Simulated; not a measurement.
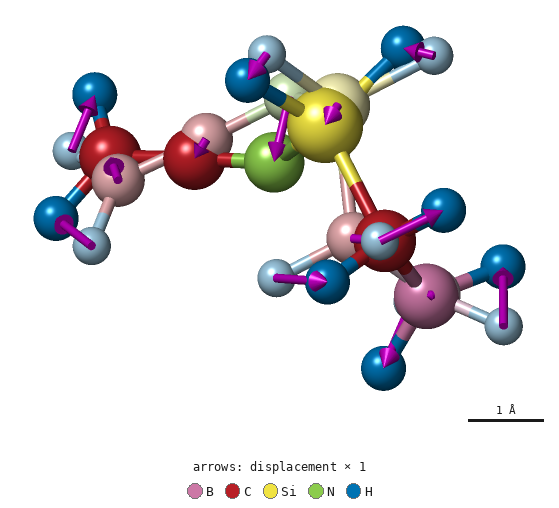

A relaxation of C₃H₈BNSi (coarse preliminary run). The starting structure is drawn faded, the final one solid; purple arrows show the displacements, at their true length. The two geometries are superimposed by the best rigid fit.

The picture is a ball-and-stick view, seen at a tilt.

The start comes from a force field.

All numbers below come from RKS PBE-D4/def2-SVP. Settings: force threshold 0.03 eV/Å; at most 200 steps.

What did the optimiser do to the structure, and how much energy did it gain?

Over 30 accepted moves (35 points after the start) the energy falls by 0.968 eV. The largest force component goes from 4 to 0.02 eV/Å. The line search rejected the trial steps at points 6, 13, 17, 19, 23 of the run, counted from 0. The forces were under the threshold at step 31 (counted from 0), but the run went on from there. The atom that moves furthest after the best rigid fit is an H atom (1.23 Å). Largest moves by element: H 1.23 Å, N 0.92 Å, C 0.58 Å, Si 0.38 Å, B 0.09 Å. Some distances before and after: B–H 1.119 → 1.220 Å, N–Si 1.700 → 1.769 Å, C–N 1.290 → 1.225 Å, H–Si 1.452 → 1.499 Å. Among the angles between lasting bonds that change: Si–N–C 122.6° → 139.2°, B–C–Si 110.5° → 103.1°, Si–C–H 110.7° → 103.5°. Among other motions, groups turn about N–Si by about 70°, B–C by about 40°, C–Si by about 25°. Cost: 57 s on 4 threads of Arm Neoverse V1, with other jobs on the host.
